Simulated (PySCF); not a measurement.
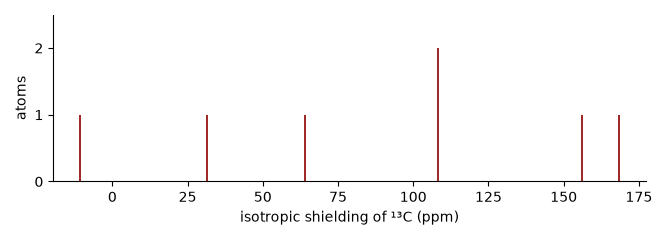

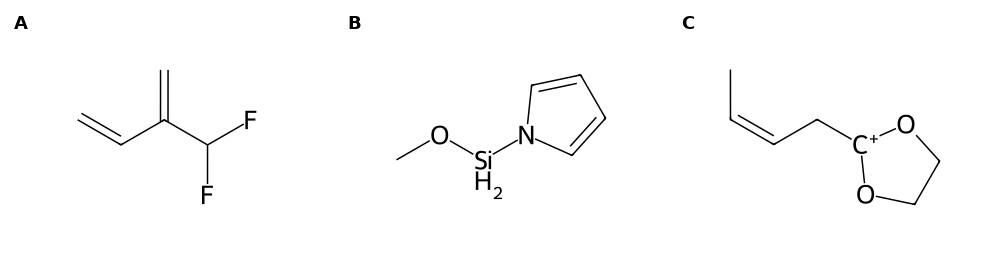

The sticks are computed shieldings of one of the molecules, for one fixed geometry (PBE0-D3(BJ)/def2-SVP) with near-equal lines merged to their mean. Low shielding means a high chemical shift. Method: GIAO PBE0/pcSseg-1 NMR shielding, non-relativistic, IEF-PCM water (PySCF 2.14.0).

**Which molecule gives this pattern?**

C, `C/C=C\C[C+]1OCCO1`. Its 7 C atoms give lines at −10.7, 31.3, 64.0, 108.2 (2 atoms), 156.2, 168.2 ppm.

Run times: 3 timed runs behind this (PBE0/pcSseg-1 NMR shielding; inputs of 13 to 20 atoms) took 39 to 93 s of wall time each, on one thread (processor not recorded).
